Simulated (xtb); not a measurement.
**Energy and gradient calculation, with input and output: CH8AlNO**

- system: CH8AlNO
- method: GFN2-xTB (xtb 6.7.1)

The geometry was optimised with GFN2-xTB.

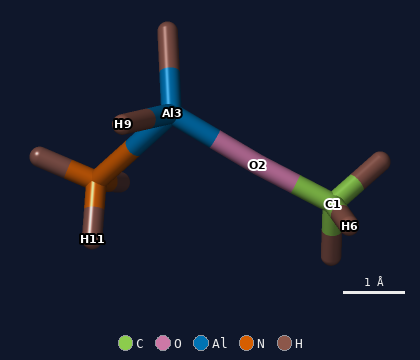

The input geometry (stick view, seen at a tilt; atoms are numbered from 1 in the order of the input). Sticks mark near contacts.

The input (struc.xyz)
```
12
start
C     -1.535225     1.510365    -0.467201
O     -0.813999     0.479600     0.125768
Al    -0.039687    -0.757313     0.913457
N      1.672248    -0.984696    -0.258892
H     -1.025814     1.863323    -1.370557
H     -1.637557     2.350047     0.225707
H     -2.535025     1.164602    -0.743764
H     -0.628628    -2.177982     0.708469
H      0.662761    -0.389378     2.246997
H      1.411191    -1.217505    -1.213658
H      2.203606    -0.117810    -0.269029
H      2.266138    -1.723265     0.102714
```

Run on 1 thread of Intel Xeon @ 2.50GHz (Skylake/Cascade Lake), 189 GiB of memory available, shared host.

Launched with:
```bash
xtb -c 0 --acc 3 --gfn2 --grad -- struc.xyz > xtb.out
```

What the program printed
```
* xtb version 6.7.1
   ID    Z sym.   atoms
    1    6 C      1
    2    8 O      2
    3   13 Al     3
    4    7 N      4
    5    1 H      5-12

           -------------------------------------------------
          |                Calculation Setup                |
           -------------------------------------------------

          program call               : xtb -c 0 --acc 3 --gfn2 --grad -- struc.xyz
          coordinate file            : struc.xyz
          omp threads                :                     1

           -------------------------------------------------
          |                 G F N 2 - x T B                 |
           -------------------------------------------------

      * Hamiltonian:
        H0-scaling (s, p, d)           1.850000    2.230000    2.230000
        zeta-weighting                 0.500000
      * Dispersion:
        s8                             2.700000
        a1                             0.520000
        a2                             5.000000
        s9                             5.000000
      * Repulsion:
        kExp                           1.500000    1.000000
        rExp                           1.000000
      * Coulomb:
        alpha                          2.000000
        third order                    shell-resolved
        anisotropic                    true
        a3                             3.000000
        a5                             4.000000
        cn-shift                       1.200000
        cn-exp                         4.000000
        max-rad                        5.000000

          ...................................................
          :                      SETUP                      :
          :.................................................:
          :  # basis functions                  30          :
          :  # atomic orbitals                  29          :
          :  # shells                           17          :
          :  # electrons                        26          :
          :  max. iterations                   250          :
          :  Hamiltonian                  GFN2-xTB          :
          :  restarted?                      false          :
          :  GBSA solvation                  false          :
          :  PC potential                    false          :
          :  electronic temp.          300.0000000     K    :
          :  accuracy                    3.0000000          :
          :  -> integral cutoff          0.2022879E+02      :
          :  -> integral neglect         0.3000000E-07      :
          :  -> SCF convergence          0.3000000E-05 Eh   :
          :  -> wf. convergence          0.3000000E-03 e    :
          :  Broyden damping             0.4000000          :
          :  net charge                          0          :
          :  unpaired electrons                  0          :
          ...................................................

 iter      E             dE          RMSdq      gap      omega  full diag
   1    -14.3167413 -0.143167E+02  0.768E+00    5.55       0.0  T
   2    -14.4689726 -0.152231E+00  0.961E+00    6.17       1.0  T
   3    -14.4784624 -0.948979E-02  0.841E+00    6.26       1.0  T
   4    -14.4924182 -0.139558E-01  0.143E+00    6.65       1.0  T
   5    -14.4929775 -0.559358E-03  0.827E-01    6.79       1.0  T
   6    -14.4945180 -0.154052E-02  0.165E-01    6.73       1.0  T
   7    -14.4945087  0.936942E-05  0.932E-02    6.72       1.0  T
   8    -14.4945318 -0.230778E-04  0.224E-02    6.71       1.3  T
   9    -14.4945321 -0.309200E-06  0.624E-03    6.72       4.6  T
  10    -14.4945321 -0.215900E-07  0.369E-03    6.72       7.8  T
  11    -14.4945321 -0.411780E-08  0.115E-03    6.72      25.1  T
  12    -14.4945321 -0.155488E-08  0.277E-04    6.72     104.2  T

   *** convergence criteria satisfied after 12 iterations ***

         #    Occupation            Energy/Eh            Energy/eV
      -------------------------------------------------------------
         1        2.0000           -0.6629471             -18.0397
       ...           ...                  ...                  ...
         7        2.0000           -0.5104465             -13.8900
         8        2.0000           -0.5092543             -13.8575
         9        2.0000           -0.4846326             -13.1875
        10        2.0000           -0.4135860             -11.2542
        11        2.0000           -0.4054128             -11.0318
        12        2.0000           -0.4038191             -10.9885
        13        2.0000           -0.3559303              -9.6854 (HOMO)
        14                         -0.1089843              -2.9656 (LUMO)
        15                         -0.0984339              -2.6785
        16                         -0.0529083              -1.4397
        17                         -0.0513898              -1.3984
        18                          0.0044243               0.1204
       ...                                ...                  ...
        29                          1.0064386              27.3866
      -------------------------------------------------------------
                  HL-Gap            0.2469460 Eh            6.7197 eV
             Fermi-level           -0.2324573 Eh           -6.3255 eV

 SCC (total)                   0 d,  0 h,  0 min,  0.013 sec
 SCC setup                      ...        0 min,  0.000 sec (  1.419%)
 Dispersion                     ...        0 min,  0.000 sec (  0.858%)
 classical contributions        ...        0 min,  0.000 sec (  0.258%)
 integral evaluation            ...        0 min,  0.002 sec ( 13.174%)
 iterations                     ...        0 min,  0.007 sec ( 52.041%)
 molecular gradient             ...        0 min,  0.004 sec ( 30.135%)
 printout                       ...        0 min,  0.000 sec (  1.917%)

         :::::::::::::::::::::::::::::::::::::::::::::::::::::
         ::                     SUMMARY                     ::
         :::::::::::::::::::::::::::::::::::::::::::::::::::::
         :: total energy             -14.352465408487 Eh    ::
         :: gradient norm              0.000027334886 Eh/a0 ::
         :: HOMO-LUMO gap              6.719742043431 eV    ::
         ::.................................................::
         :: SCC energy               -14.494521888719 Eh    ::
         :: -> isotropic ES            0.066290048159 Eh    ::
         :: -> anisotropic ES          0.016286001017 Eh    ::
         :: -> anisotropic XC         -0.000947080376 Eh    ::
         :: -> dispersion             -0.005452979214 Eh    ::
         :: repulsion energy           0.142056480232 Eh    ::
         :: add. restraining           0.000000000000 Eh    ::
         :: total charge              -0.000000000000 e     ::
         :::::::::::::::::::::::::::::::::::::::::::::::::::::

           -------------------------------------------------
          |                Property Printout                |
           -------------------------------------------------

    * Orbital Energies and Occupations

         #    Occupation            Energy/Eh            Energy/eV
      -------------------------------------------------------------
         1        2.0000           -0.6629471             -18.0397
         2        2.0000           -0.6566313             -17.8678
         3        2.0000           -0.5982445             -16.2791
         4        2.0000           -0.5701933             -15.5157
         5        2.0000           -0.5701006             -15.5132
         6        2.0000           -0.5265011             -14.3268
         7        2.0000           -0.5104465             -13.8900
         8        2.0000           -0.5092543             -13.8575
         9        2.0000           -0.4846326             -13.1875
        10        2.0000           -0.4135860             -11.2542
        11        2.0000           -0.4054128             -11.0318
        12        2.0000           -0.4038191             -10.9885
        13        2.0000           -0.3559303              -9.6854 (HOMO)
        14                         -0.1089843              -2.9656 (LUMO)
        15                         -0.0984339              -2.6785
        16                         -0.0529083              -1.4397
        17                         -0.0513898              -1.3984
        18                          0.0044243               0.1204
        19                          0.0666362               1.8133
        20                          0.0857895               2.3344
        21                          0.1557012               4.2368
        22                          0.1569454               4.2707
        23                          0.1606241               4.3708
        24                          0.2181373               5.9358
       ...                                ...                  ...
        29                          1.0064386              27.3866
      -------------------------------------------------------------
                  HL-Gap            0.2469460 Eh            6.7197 eV
             Fermi-level           -0.2324573 Eh           -6.3255 eV

     #   Z          covCN         q      C6AA      α(0)
     1   6 C        3.633     0.053    20.072     6.449
     2   8 O        1.587    -0.351    19.969     6.030
     3  13 Al       3.246     0.295    95.017    19.863
     4   7 N        3.320    -0.303    27.773     7.827
     5   1 H        0.924     0.025     2.659     2.550
     6   1 H        0.924     0.033     2.547     2.496
     7   1 H        0.924     0.033     2.548     2.496
     8   1 H        0.880    -0.197    10.647     5.108
     9   1 H        0.880    -0.197    10.648     5.108
    10   1 H        0.860     0.206     1.077     1.626
    11   1 H        0.860     0.206     1.077     1.626
    12   1 H        0.860     0.199     1.113     1.653

 Mol. C6AA /au·bohr⁶  :       1440.646972
 Mol. C8AA /au·bohr⁸  :      44610.465858
 Mol. α(0) /au        :         62.831627

Wiberg/Mayer (AO) data.
largest (>0.10) Wiberg bond orders for each atom

 ---------------------------------------------------------------------------
     #   Z sym  total        # sym  WBO       # sym  WBO       # sym  WBO
 ---------------------------------------------------------------------------
     1   6 C    3.961 --     2 O    0.991     7 H    0.981     6 H    0.981
                             5 H    0.980
     2   8 O    2.365 --     3 Al   1.305     1 C    0.991
     3  13 Al   3.621 --     2 O    1.305     8 H    0.874     9 H    0.874
                             4 N    0.486
     4   7 N    3.357 --    12 H    0.950    10 H    0.939    11 H    0.939
                             3 Al   0.486
     5   1 H    0.999 --     1 C    0.980
     6   1 H    0.999 --     1 C    0.981
     7   1 H    0.999 --     1 C    0.981
     8   1 H    0.961 --     3 Al   0.874
     9   1 H    0.961 --     3 Al   0.874
    10   1 H    0.958 --     4 N    0.939
    11   1 H    0.958 --     4 N    0.939
    12   1 H    0.961 --     4 N    0.950
 ---------------------------------------------------------------------------

Topologies differ in total number of bonds
Writing topology from bond orders to xtbtopo.mol

molecular dipole:
                 x           y           z       tot (Debye)
 q only:        1.346       0.070      -1.209
   full:        1.588       0.123      -1.475       5.519
molecular quadrupole (traceless):
                xx          xy          yy          xz          yz          zz
 q only:        6.404      -6.164      -1.497      -1.903       1.811      -4.907
  q+dip:        7.504      -6.299      -1.939      -2.212       3.066      -5.564
   full:        9.155      -8.097      -3.241      -4.492       1.954      -5.914

           -------------------------------------------------
          | TOTAL ENERGY              -14.352465408487 Eh   |
          | GRADIENT NORM               0.000027334886 Eh/α |
          | HOMO-LUMO GAP               6.719742043431 eV   |
           -------------------------------------------------

------------------------------------------------------------------------
------------------------------------------------------------------------
 total:
 *  cpu-time:     0 d,  0 h,  0 min,  0.035 sec
 * ratio c/w:     0.992 speedup
 SCF:
 *  cpu-time:     0 d,  0 h,  0 min,  0.013 sec
 * ratio c/w:     1.000 speedup
```

Results in brief

- outcome: converged
- electrons treated: 26
- total energy: −14.352465 hartree
- dispersion energy: −0.005453 hartree
- basis functions: 30
- largest force: 0.001 eV/Å
- HOMO: −9.69 eV
- LUMO: −2.97 eV
- dipole moment: 5.52 D
- peak memory: 0.072 GiB

Settings chosen away from the usual ones: method = gfn2-xtb; task = gradient; x = {"accuracy": 3}; geo = {"prev": "A"}.
